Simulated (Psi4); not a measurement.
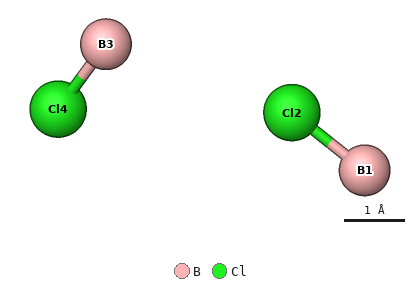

**Figure 1.** The input geometry (ball-and-stick view, seen at a tilt; atoms are numbered from 1 in the order of the input).

**Interaction calculation, with input and output: B₂Cl₂ (part 1 of 2)**

System: B₂Cl₂, SMILES [B]Cl.[B]Cl.
Method: r2SCAN/3-21G, RKS (Psi4 1.11).

The geometry comes from this level: GFN2-xTB.

What the program printed:
```
Psi4 1.11 release

  //>>>>>>>>>>>>>>>>>>>>>>>>>>>>>>>>>>>//
  //   ManyBody Setup: N-Body Levels 2 //
  //<<<<<<<<<<<<<<<<<<<<<<<<<<<<<<<<<<<//

    Model chemistry "(auto)" (§A):          3
        Number of 1-body computations:      2 (nocp: 2, cp: 0, vmfc_compute: 0)
        Number of 2-body computations:      1 (nocp: 1, cp: 0, vmfc_compute: 0)

    -----------------------------------------------------------------------
                               Psi4 1.11 release

    h
    h
    h

    -----------------------------------------------------------------------

    Memory:     1.5 GiB
    Threads:    1
                ecpint, einsums, f̶o̶r̶t̶e̶, gauxc, gcp, g̶d̶m̶a̶, geometric, g̶p̶u̶_̶d̶f̶c̶c̶,
                i̶n̶t̶e̶g̶r̶a̶t̶o̶r̶x̶x̶, i̶p̶i̶, libefp, m̶d̶i̶, m̶p̶2̶d̶, m̶r̶c̶c̶, ooo,
                o̶p̶e̶n̶f̶e̶r̶m̶i̶o̶n̶p̶s̶i̶4̶, pcmsolver, p̶s̶i̶4̶f̶o̶c̶k̶c̶i̶, p̶s̶i̶x̶a̶s̶,
                p̶y̶e̶i̶n̶s̶u̶m̶s̶, r̶e̶s̶p̶, s̶i̶m̶i̶n̶t̶, s̶n̶s̶m̶p̶2̶,
                v̶2̶r̶d̶m̶_̶c̶a̶s̶s̶c̶f̶

   => Loading Basis Set <=

    Name: 3-21G
    Role: ORBITAL
    Keyword: BASIS

         ---------------------------------------------------------
                                   SCF
                              RKS Reference
                        1 Threads,   1525 MiB Core
         ---------------------------------------------------------

  ==> Geometry <==

    Molecular point group: c1
    Full point group: C1

    Geometry (in Bohr), charge = 0, multiplicity = 1:

       Center              X                  Y                   Z               Mass
    ------------   -----------------  -----------------  -----------------  -----------------
         B           -2.681559166547    -2.435668003103    -3.802317937034    11.009305360000
         CL          -2.157821570877    -1.907810804479    -0.911036965083    34.968852682000

  Running in c1 symmetry.

  Rotational constants: A =      1.55963  B =      0.10305  C =      0.09666 [cm^-1]
  Rotational constants: A =  46756.51461  B =   3089.40831  C =   2897.92939 [MHz]
  Nuclear repulsion =   28.472173232327410

  Charge       = 0
  Multiplicity = 1
  Electrons    = 22
  Nalpha       = 11
  Nbeta        = 11

  ==> Algorithm <==

  SCF Algorithm Type is DF.
  DIIS enabled.
  MOM disabled.
  Fractional occupation disabled.
  Guess Type is SAD.
  Energy threshold   = 1.00e-06
  Density threshold  = 1.00e-06
  Integral threshold = 1.00e-12

  ==> Primary Basis <==

  Basis Set: 3-21G
    Blend: 3-21G
    Number of shells: 12
    Number of basis functions: 22
    Number of Cartesian functions: 22
    Spherical Harmonics?: false
    Max angular momentum: 1

  ==> DFT Potential <==

   => LibXC <=

    Version 7.1.2

   => Composite Functional: R2SCAN <=

    r2SCAN Meta-GGA XC Functional  (0.1021/acs.jpclett.0c02405)

    Deriv               =              1
    GGA                 =           TRUE
    Meta                =           TRUE

    Exchange Hybrid     =          FALSE
    MP2 Hybrid          =          FALSE

   => Exchange Functionals <=

    1.0000   XC_MGGA_X_R2SCAN

   => Correlation Functionals <=

    1.0000   XC_MGGA_C_R2SCAN

   => LibXC Density Thresholds  <==

    XC_MGGA_C_R2SCAN:  1.00E-15
    XC_MGGA_X_R2SCAN:  1.00E-11

   => Molecular Quadrature <=

    Radial Scheme          =       TREUTLER
    Pruning Scheme         =           NONE
    Nuclear Scheme         =       TREUTLER

    Blocking Scheme        =         OCTREE
    BS radius alpha        =              1
    Pruning alpha          =              1
    Radial Points          =             75
    Spherical Points       =            302
    Total Points           =          41278
    Total Blocks           =            365
    Max Points             =            255
    Max Functions          =             22
    Weights Tolerance      =       1.00E-15

   => Loading Basis Set <=

    Name: (3-21G AUX)
    Role: JKFIT
    Keyword: DF_BASIS_SCF

  ==> Integral Setup <==

  DFHelper Memory: AOs need 0.001 GiB; user supplied 1.061 GiB.
  SCF_SUBTYPE=INCORE selected. In-core MEM_DF algorithm will be used.
  Using in-core AOs.

  ==> MemDFJK: Density-Fitted J/K Matrices <==

    J tasked:                   Yes
    K tasked:                    No
    wK tasked:                   No
    Memory [MiB]:              1086
    Algorithm:                 Core
    Schwarz Cutoff:           1E-12
    Mask sparsity (%):       0.4132
    Fitting Condition:        1E-10

   => Auxiliary Basis Set <=

  Basis Set: (3-21G AUX)
    Blend: DEF2-UNIVERSAL-JKFIT
    Number of shells: 63
    Number of basis functions: 244
    Number of Cartesian functions: 244
    Spherical Harmonics?: false
    Max angular momentum: 4

  Cached 100.0% of DFT collocation blocks in 0.056 [GiB].

  Minimum eigenvalue in the overlap matrix is 1.9049090764E-02.
  Reciprocal condition number of the overlap matrix is 6.0194542631E-03.
    Using symmetric orthogonalization.

  ==> Pre-Iterations <==

  SCF Guess: Superposition of Atomic Densities via on-the-fly atomic UHF (no occupation information).

   -------------------------
    Irrep   Nso     Nmo
   -------------------------
     A         22      22
   -------------------------
    Total      22      22
   -------------------------

  ==> Iterations <==

                           Total Energy        Delta E     RMS |[F,P]|

   @DF-RKS iter SAD:  -482.47932017735326   -4.82479e+02   0.00000e+00
   @DF-RKS iter   1:  -482.50335230273896   -2.40321e-02   6.47963e-03 DIIS/ADIIS
   @DF-RKS iter   2:  -482.50920097061407   -5.84867e-03   5.09095e-03 DIIS/ADIIS
   @DF-RKS iter   3:  -482.51779660441485   -8.59563e-03   2.62213e-03 DIIS/ADIIS
   @DF-RKS iter   4:  -482.51975970955016   -1.96311e-03   1.11492e-04 DIIS/ADIIS
   @DF-RKS iter   5:  -482.51976357464252   -3.86509e-06   8.36894e-06 DIIS
   @DF-RKS iter   6:  -482.51976360184761   -2.72051e-08   2.57451e-07 DIIS
  Energy and wave function converged.

  ==> Post-Iterations <==

   Electrons on quadrature grid:
      Ntotal   =   21.9999968044 ; deviation = -3.196e-06

    Orbital Energies [Eh]
    ---------------------

    Doubly Occupied:

       1A   -100.541828     2A     -9.370382     3A     -7.120361
       4A     -7.115696     5A     -7.115696     6A     -6.688485
       7A     -0.910945     8A     -0.503339     9A     -0.400278
      10A     -0.400278    11A     -0.221764

    Virtual:

      12A     -0.079031    13A     -0.079031    14A      0.155678
      15A      0.403724    16A      0.442904    17A      0.442904
      18A      0.519830    19A      0.584345    20A      0.584345
      21A      0.612220    22A      0.810253

    Final Occupation by Irrep:
              A
    DOCC [    11 ]
    NA   [    11 ]
    NB   [    11 ]

  @DF-RKS Final Energy:  -482.51976360184761

   => Energetics <=

    Nuclear Repulsion Energy =             28.4721732323274104
    One-Electron Energy =                -720.7794529101813623
    Two-Electron Energy =                 241.9025066960768413
    DFT Exchange-Correlation Energy =     -32.1149906200705573
    Empirical Dispersion Energy =           0.0000000000000000
    VV10 Nonlocal Energy =                  0.0000000000000000
    Total Energy =                       -482.5197636018476146

Computation Completed

Properties will be evaluated at   0.000000,   0.000000,   0.000000 [a0]

Properties computed using the SCF density matrix

 Multipole Moments:

 ------------------------------------------------------------------------------------
     Multipole            Electronic (a.u.)      Nuclear  (a.u.)        Total (a.u.)
 ------------------------------------------------------------------------------------

 L = 1.  Multiply by 2.5417464519 to convert [e a0] to [Debye]
 Dipole X            :         50.2075522          -50.0907625            0.1167897
 Dipole Y            :         44.7288320          -44.6111237            0.1177083
 Dipole Z            :         35.1439529          -34.4992181            0.6447348
 Magnitude           :                                                    0.6657162

 ------------------------------------------------------------------------------------

	total time  =          1 seconds =       0.02 minutes

    Psi4 run time: 0:00:01.42

    -----------------------------------------------------------------------
                               Psi4 1.11 release

    h
    h
    h

    -----------------------------------------------------------------------

    Memory:     1.5 GiB
    Threads:    1
                ecpint, einsums, f̶o̶r̶t̶e̶, gauxc, gcp, g̶d̶m̶a̶, geometric, g̶p̶u̶_̶d̶f̶c̶c̶,
                i̶n̶t̶e̶g̶r̶a̶t̶o̶r̶x̶x̶, i̶p̶i̶, libefp, m̶d̶i̶, m̶p̶2̶d̶, m̶r̶c̶c̶, ooo,
                o̶p̶e̶n̶f̶e̶r̶m̶i̶o̶n̶p̶s̶i̶4̶, pcmsolver, p̶s̶i̶4̶f̶o̶c̶k̶c̶i̶, p̶s̶i̶x̶a̶s̶,
                p̶y̶e̶i̶n̶s̶u̶m̶s̶, r̶e̶s̶p̶, s̶i̶m̶i̶n̶t̶, s̶n̶s̶m̶p̶2̶,
                v̶2̶r̶d̶m̶_̶c̶a̶s̶s̶c̶f̶

  ==> Geometry <==

    Molecular point group: c1
    Full point group: C1

    Geometry (in Bohr), charge = 0, multiplicity = 1:

       Center              X                  Y                   Z               Mass
    ------------   -----------------  -----------------  -----------------  -----------------
         B            2.427088646493     1.370712845101     3.384216031776    11.009305360000
         CL           3.526947046032     3.973186973298     2.414748734894    34.968852682000

  Running in c1 symmetry.

  Rotational constants: A =      1.30297  B =      0.04438  C =      0.04292 [cm^-1]
  Rotational constants: A =  39062.17951  B =   1330.59200  C =   1286.76052 [MHz]
  Nuclear repulsion =   28.456234152851529

  Charge       = 0
  Multiplicity = 1
  Electrons    = 22
  Nalpha       = 11
  Nbeta        = 11

   => Molecular Quadrature <=

    Radial Scheme          =       TREUTLER
    Pruning Scheme         =           NONE
    Nuclear Scheme         =       TREUTLER

    Blocking Scheme        =         OCTREE
    BS radius alpha        =              1
    Pruning alpha          =              1
    Radial Points          =             75
    Spherical Points       =            302
    Total Points           =          41278
    Total Blocks           =            373
    Max Points             =            255
    Max Functions          =             22
    Weights Tolerance      =       1.00E-15

  ==> Integral Setup <==

  DFHelper Memory: AOs need 0.001 GiB; user supplied 1.062 GiB.
  SCF_SUBTYPE=INCORE selected. In-core MEM_DF algorithm will be used.
  Using in-core AOs.

  ==> MemDFJK: Density-Fitted J/K Matrices <==

    J tasked:                   Yes
    K tasked:                    No
    wK tasked:                   No
    Memory [MiB]:              1087
    Algorithm:                 Core
    Schwarz Cutoff:           1E-12
    Mask sparsity (%):       0.4132
    Fitting Condition:        1E-10

   => Auxiliary Basis Set <=

  Basis Set: (3-21G AUX)
    Blend: DEF2-UNIVERSAL-JKFIT
    Number of shells: 63
    Number of basis functions: 244
    Number of Cartesian functions: 244
    Spherical Harmonics?: false
    Max angular momentum: 4

  Cached 100.0% of DFT collocation blocks in 0.056 [GiB].
```

The Psi4 run behind this (4 atoms in its input) took 8.4 s of wall time on one thread of AMD EPYC 7B13 (Zen 3). Command: `psi4 input.inp input.out -n 1`. The host was shared with other jobs.
